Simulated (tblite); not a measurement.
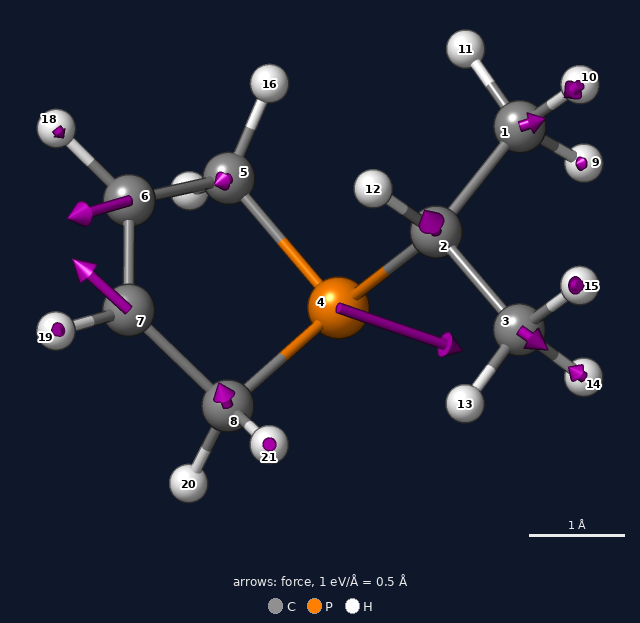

Starting geometry of C₇H₁₃P with the computed forces as purple arrows. The picture is a ball-and-stick view, seen at a tilt.

Computed with GFN2-xTB geometry optimisation, gas phase in tblite. 

What follows when this structure is relaxed?

Answer. It isn't relaxed: the largest force vector, on the P atom, is 3.18 eV/Å. The final displacements follow the starting forces only in part (cosine between the two patterns 0.51). The largest move after the best rigid fit is that of the P atom, 0.12 Å. By element the largest moves are P 0.12 Å, H 0.09 Å, C 0.07 Å. Some distances before and after: C–P 1.837 → 1.873 Å, C–C 1.474 → 1.496 Å, C–H 1.108 → 1.089 Å, C–C 1.339 → 1.320 Å. Among the angles between lasting bonds that change: C–P–C 98.3° → 90.1°, P–C–C 99.5° → 106.7°, P–C–C 99.7° → 106.7°. After 44 geometry steps the energy has fallen by 32.7 kJ/mol. Cost: 0.57 s on 1 thread of Arm Neoverse N1 (shared host).
